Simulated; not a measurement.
A series of calculations on CH₂BOSe

**1. Relaxation**

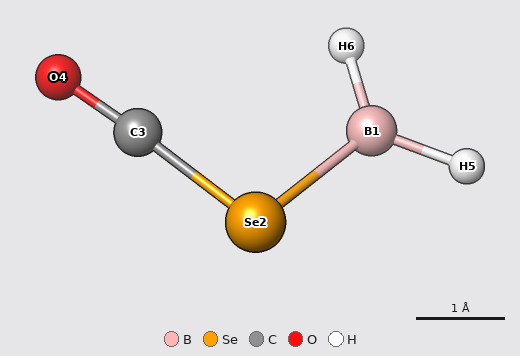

Starting structure of CH$_{2}$BOSe (charge +1). A ball-and-stick model, seen at a tilt.

The run was meant to prepare an end point of a later path (torsion) calculation, from a guessed geometry; whether the relaxed structure still is that end point isn't judged here.

Level of theory: RKS B3LYP-D4/def2-SVP.

Input file:
```yaml
crystal:
  periodic: [false, false, false]
  atoms:
    - { symbol: B, position_ang: [-0.44787, 1.02718, -0.25287] }
    - { symbol: Se, position_ang: [0.53744, -0.38113, -1.11727] }
    - { symbol: C, position_ang: [0.63826, -1.41395, 0.27586] }
    - { symbol: O, position_ang: [0.73455, -2.12325, 1.14863] }
    - { symbol: H, position_ang: [-0.70859, 1.94366, -0.92007] }
    - { symbol: H, position_ang: [-0.75379, 0.94749, 0.86572] }
total_charge: 1
basis:
  gaussian: { orbitals: def2-SVP }
hamiltonian:
  xc: b3lyp
  dispersion: d4
relax:
  f_tol: 0.015
  max_steps: 40
```

Launched with:
```bash
dft run input.yaml --threads 1 --pin off --max-ram 2048MiB --backend cpu --events-out ev --progress --plain --runs-dir out
```

**What does the optimiser find from here?**

After 5 geometry steps the energy has fallen by 18.6 kJ/mol. Largest force component: 2.6 eV/Å at the start, 0.013 eV/Å at the end. H5 moves most after the best rigid fit: 0.074 Å. By element the largest moves are H 0.074 Å, B 0.065 Å, C 0.052 Å, Se 0.050 Å, O 0.045 Å. Some distances before and after: Se2–C3 1.737 → 1.823 Å, B1–Se2 1.924 → 2.008 Å, B1–H5 1.163 → 1.194 Å. Among the angles between lasting bonds that change: H5–B1–H6 123.2° → 130.8°, Se2–B1–H5 115.7° → 109.7°.

History of the run:

```json
{"step": "0", "E − E(0), kJ/mol": "0.00", "largest force component, eV/Å": "2.6242"}
{"step": "1", "E − E(0), kJ/mol": "-15.12", "largest force component, eV/Å": "1.0427"}
{"step": "2", "E − E(0), kJ/mol": "-18.60", "largest force component, eV/Å": "0.1110"}
{"step": "3", "E − E(0), kJ/mol": "-18.64", "largest force component, eV/Å": "0.0322"}
{"step": "4", "E − E(0), kJ/mol": "-18.64", "largest force component, eV/Å": "0.0162"}
{"step": "5", "E − E(0), kJ/mol": "-18.65", "largest force component, eV/Å": "0.0126"}
```

Final geometry:

```xyz
6

B    -0.4808    1.0774   -0.2283
Se    0.5486   -0.3705   -1.1652
C     0.6572   -1.4601    0.2919
O     0.7456   -2.1614    1.1704
H    -0.7033    1.9703   -0.9894
H    -0.7672    0.9444    0.9206
```

The end point in the same view:

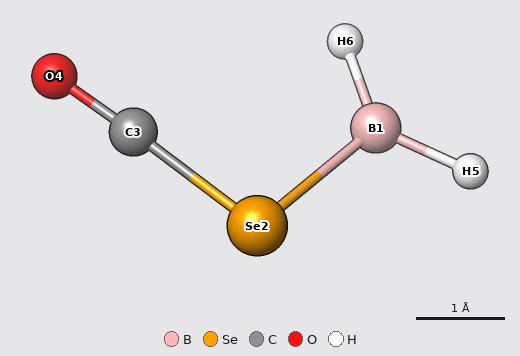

**2. Relaxation**

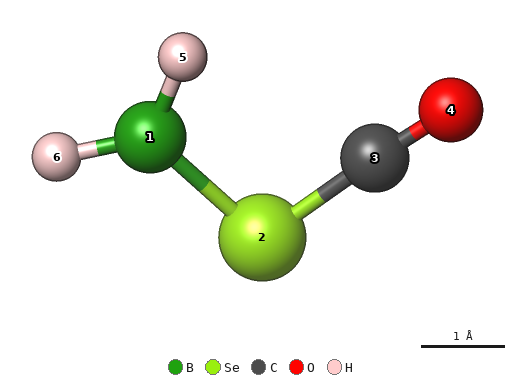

This is the input geometry for a relaxation of CH2BOSe (charge +1). A ball-and-stick model, seen at a tilt.

The run was meant to prepare an end point of a later path (torsion) calculation, from a guessed geometry; whether the relaxed structure still is that end point isn't judged here.

These are results of RKS B3LYP-D4/def2-SVP, not measurements.

The input:
```yaml
crystal:
  periodic: [false, false, false]
  atoms:
    - { symbol: B, position_ang: [-0.44787, 1.02718, -0.25287] }
    - { symbol: Se, position_ang: [0.53744, -0.38113, -1.11727] }
    - { symbol: C, position_ang: [0.62277, 0.38562, -2.67371] }
    - { symbol: O, position_ang: [0.70716, 0.83667, -3.70499] }
    - { symbol: H, position_ang: [-0.70859, 1.94366, -0.92007] }
    - { symbol: H, position_ang: [-0.75379, 0.94749, 0.86572] }
total_charge: 1
basis:
  gaussian: { orbitals: def2-SVP }
hamiltonian:
  xc: b3lyp
  dispersion: d4
relax:
  f_tol: 0.015
  max_steps: 40
```

Run as
```bash
dft run input.yaml --threads 1 --pin off --max-ram 2048MiB --backend cpu --events-out ev --progress --plain --runs-dir out
```

> Where does the relaxation end?

The energy falls by 22.3 kJ/mol in 5 geometry steps. The largest force component goes from 2.3 to 0.014 eV/Å. The largest move after the best rigid fit is that of H5, 0.13 Å. Largest moves by element: H 0.13 Å, B 0.08 Å, O 0.07 Å, C 0.06 Å, Se 0.05 Å. Among the contacts that change: Se2–C3 1.737 → 1.822 Å, B1–Se2 1.924 → 2.008 Å, B1–H5 1.163 → 1.191 Å. Among the angles between lasting bonds that change: Se2–B1–H6 121.1° → 109.7°, H5–B1–H6 123.2° → 130.8°, Se2–B1–H5 115.7° → 119.6°.

The structure at the end:

```xyz
6

B    -0.4883    1.1003   -0.2430
Se    0.5380   -0.4100   -1.0787
C     0.6503    0.3622   -2.7257
O     0.7414    0.8060   -3.7582
H    -0.7726    2.0524   -0.9003
H    -0.7117    0.8486    0.9027
```

The end point in the same view:

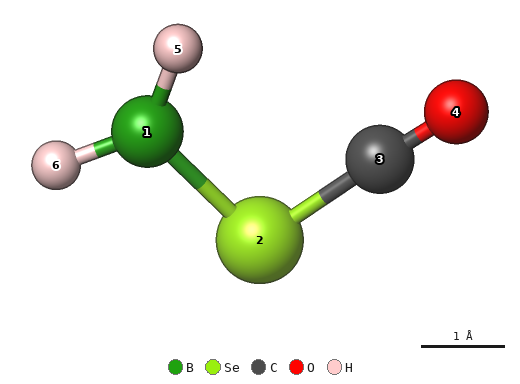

**3. Path**

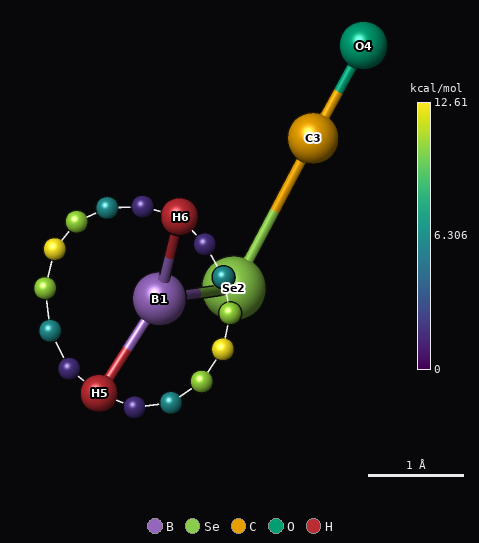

A search for the minimum-energy path of CH$_{2}$BOSe (charge +1) by the nudged elastic band. Images are numbered from 0 (start) to 8 (end). The start is drawn whole; smaller spheres mark the moving atoms (H) in the later images, joined by lines and coloured by the energy of the image relative to the start. The picture is a ball-and-stick view, seen from a free direction.

These are results of RKS B3LYP-D4/def2-SVP, not measurements. Set-up: 7 movable images; climbing image; force threshold 0.05 eV/Å; iteration limit 49; starting path by image-dependent pair potential.

### Describe the path and its energy.

The motion is a rotation about the B1–Se2 bond by about 180°. No bond forms or breaks between the ends. Among the angles between lasting bonds that change up to the highest image: Se2–B1–H6 119.5° → 113.0°, Se2–B1–H5 109.7° → 113.1°. The barrier is about 12.6 kcal/mol in both directions, with image 4 at the top; the ends have the same energy. The band converged in 6 iterations. The largest component of the band force went from 1.4 to 0.03 eV/Å. The climbing image converged on the top of the path. Its vibrational analysis gives one imaginary mode (358i cm⁻¹), as a transition state must have.

The run took 2.3 min on 1 thread of Arm Neoverse V2, on a shared host, peak memory 0.17 GiB.
